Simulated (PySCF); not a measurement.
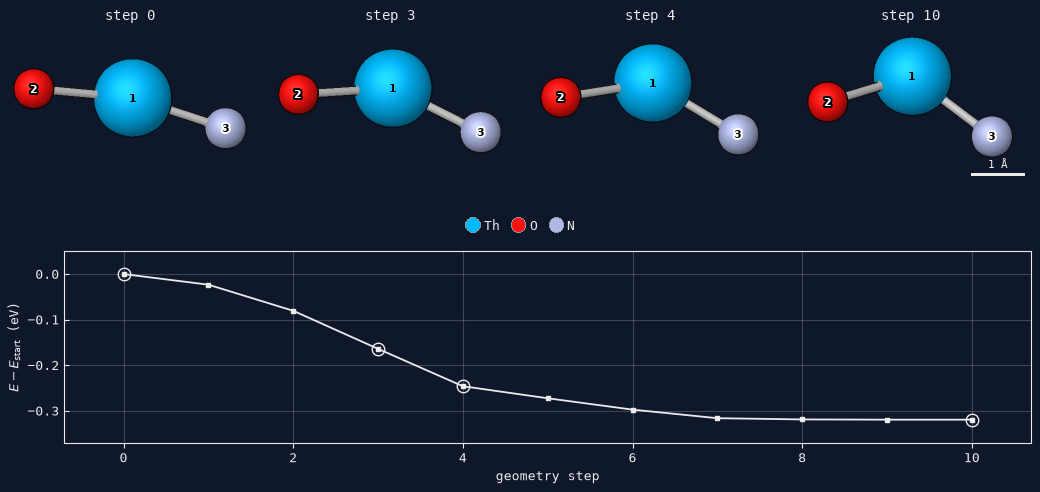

Frames of a relaxation of ThNO (charge −1), marked on the history of the run. A ball-and-stick model, seen at a tilt.

The start is a saddle point found before, displaced along its imaginary mode.

Level of theory: RKS PBE0, Th Stuttgart RSC 1997 with ECP60, O def2-SVP, N def2-SVP; non-relativistic Hamiltonian with scalar-relativistic core potentials; density fitting in PySCF 2.14.0.

Input
```
mol = gto.M(atom='''
Th    -0.02921    -0.00077    -0.02180
O      0.20502     0.00542     1.96635
N      0.24991     0.00660    -1.88479''',
    basis={'Th': 'Stuttgart RSC 1997', 'O': 'def2-SVP', 'N': 'def2-SVP'},
    ecp={'Th': 'Stuttgart RSC 1997'},
    charge=-1, spin=0)
mf = dft.RKS(mol, xc='PBE0')
mf.grids.atom_grid = (50, 194)  # f atoms: at least (60, 302), unpruned
mf = mf.density_fit()  # Th AutoAux, O def2-universal-JKFIT, N def2-universal-JKFIT
mf.conv_tol = 1e-08; mf.max_cycle = 55
mf.kernel(dm0)
# quasi-Newton relaxation in Cartesian coordinates to a largest gradient under 0.00045 Eh/bohr, steps kept in the point group
```

Run as
```bash
OMP_NUM_THREADS=2 python run.py
```

What happens along the run?

After 10 geometry steps the energy has fallen by 0.319 eV. The largest force component goes from 0.71 to 0.0038 eV/Å. The largest move after the best rigid fit is that of Th1, 0.49 Å. Largest moves by element: Th 0.49 Å, N 0.37 Å, O 0.37 Å. Near-neighbour distances that change, for instance: Th1–O2 2.002 → 1.964 Å. Among the angles between lasting bonds that change: O2–Th1–N3 164.8° → 117.8°. From step 0 to 3: Th1 moves most (0.22 Å), energy −0.164 eV. From step 3 to 4: Th1 moves most (0.12 Å), energy −0.082 eV. From step 4 to 10: Th and O and N atoms move most (0.15 Å), energy −0.073 eV.

Limits of the set-up: the basis has no diffuse functions, which an anion needs.

The PySCF run behind this (3 atoms in its input) needed 76 s (wall time) on 2 threads of Intel Xeon Platinum 8259CL (Skylake/Cascade Lake). The host was shared, so the time is rough.
